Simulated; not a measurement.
# A vibronic line shape

A model of a colour centre with displaced harmonic modes; the modes are chosen for illustration and stand for no material. The left panel shows one vibration and how strongly an electronic transition excites it, the right one the spectrum that follows at 150 K. The transition without any vibration lies at 3.926 eV (dashed).

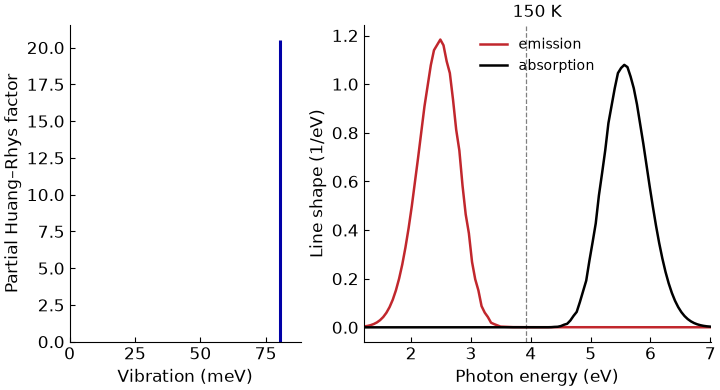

The Huang–Rhys factor is 20.50, the mean number of quanta that the transition leaves behind at low temperature, and the relaxation energy 1.65 eV. At absolute zero the zero-phonon line has a share exp(−20.50) = 1.3 × 10⁻⁹ of the line shape, before the factor of the photon energy that emission and absorption add, so the spectrum is all sideband. Emission peaks at 2.488 eV and absorption at 5.562 eV, on either side of the zero-phonon line.

Unless a measurement is named, the values are calculated.

Cost of the run (sum-sidebands (post-processing)): 0.39 s of wall time on 1 thread of AMD EPYC 7R43 (Zen 3), shared host.
